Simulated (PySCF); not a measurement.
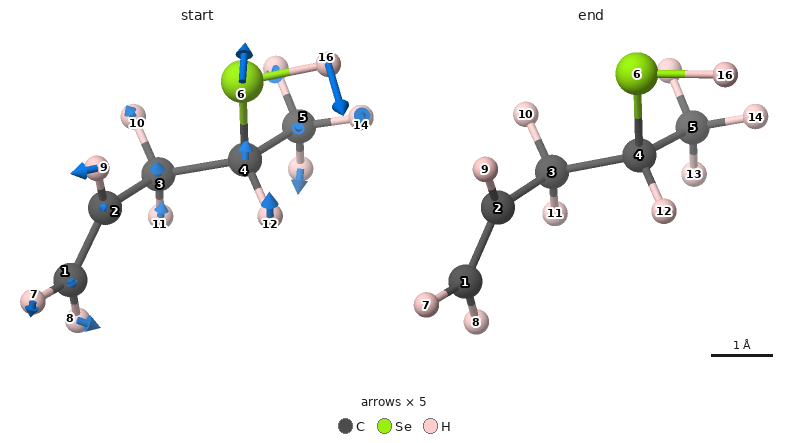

The structure of C5H10Se before (left) and after (right) a relaxation, at one scale. The blue arrows give the displacements, magnified 5 times.

Style: ball-and-stick. Shown from a free direction.

The start comes from GFN2-xTB.

Method: PySCF, PBE0-D3(BJ)/def2-SVP geometry optimisation, gas phase. 

Q: Summarise the run.

A: An H atom moves most after the best rigid fit: 0.25 Å. Largest moves by element: H 0.25 Å, Se 0.15 Å, C 0.07 Å. Among the contacts that change: C–Se 2.009 → 1.978 Å, H–Se 1.445 → 1.470 Å, C–H 1.078 → 1.095 Å, C–C 1.318 → 1.333 Å. Among the angles between lasting bonds that change: C–C–C 112.1° → 114.9°. The energy falls by 0.065 eV in 9 geometry steps. The largest force component goes from 0.71 to 0.011 eV/Å.

The PBE0-D3(BJ)/def2-SVP geometry optimisation behind this (16 atoms in its input) needed 1.8 min of wall time on one thread (processor not recorded).
